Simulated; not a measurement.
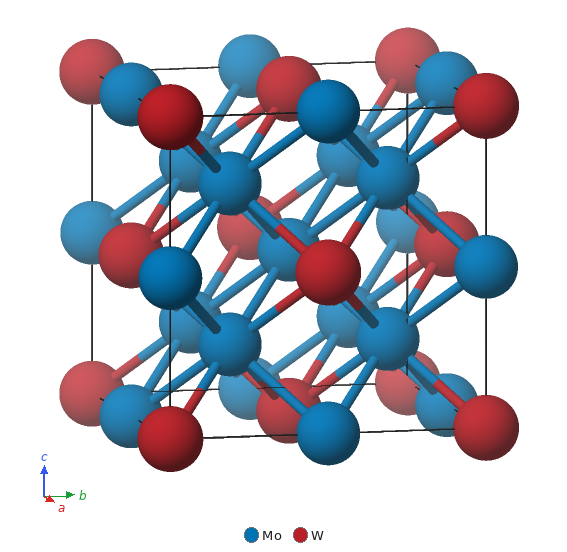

Crystal structure, ball-and-stick style, seen slightly off an axis. The edges of the conventional unit cell are marked.

Mo3W, D0₃ (BiF₃ or Fe₃Al type), space group Fm-3m (No. 225), a = 6.332 Å, b = 6.332 Å, c = 6.332 Å, α = 90.00°, β = 90.00°, γ = 90.00°. The model was built from a structure type filled with these elements by a generator (whether the compound takes this form wasn't checked). Earlier steps of the study, as a rule a relaxation of our own, may have changed the cell and positions, so they can lie some per cent off the listed ones. A calculation with the program used it as input.

This one geometry was computed with an electronic-structure code (DFT, plane waves, PAW) at three levels of theory: PBE with spin-orbit coupling, r2SCAN and PBE.

Which level gives the highest pressure at this volume, and what does that say about its equilibrium volume?

Highest: PBE with spin-orbit coupling (0.1 GPa) and PBE (0.0 GPa), which points to the largest equilibrium volume. Lowest, with the smallest volume: r2SCAN (-2.9 GPa). Levels within 0.5 GPa of each other can't be told apart.

How does the band gap change with the level of theory?

All levels give a metal.

Collect the results in a table.

| level | cutoff (eV) | k-mesh of the run's cell | gap (eV) | pressure (GPa) |
| --- | --- | --- | --- | --- |
| PBE with spin-orbit coupling | 420 | 12×12×12 | metal | 0.1 |
| r2SCAN | 500 | 12×12×12 | metal | -2.9 |
| PBE | 420 | 12×12×12 | metal | 0.0 |

Gaps are taken on the k-mesh, the band path or extra points of each run.

Wall times with 4 atoms in the input: PBE single point, 84 s; r2SCAN single point, 2.5 min; PBE single point with spin-orbit coupling, 3.5 min. They ran on one thread of Arm Neoverse N1. Launch command: `dft run input.yaml --threads 1 --pin off --max-ram 2560MiB --backend cpu --events-out ev --progress --plain --runs-dir out`. This isn't a like-for-like benchmark. The hosts were shared, and the program was a development build.
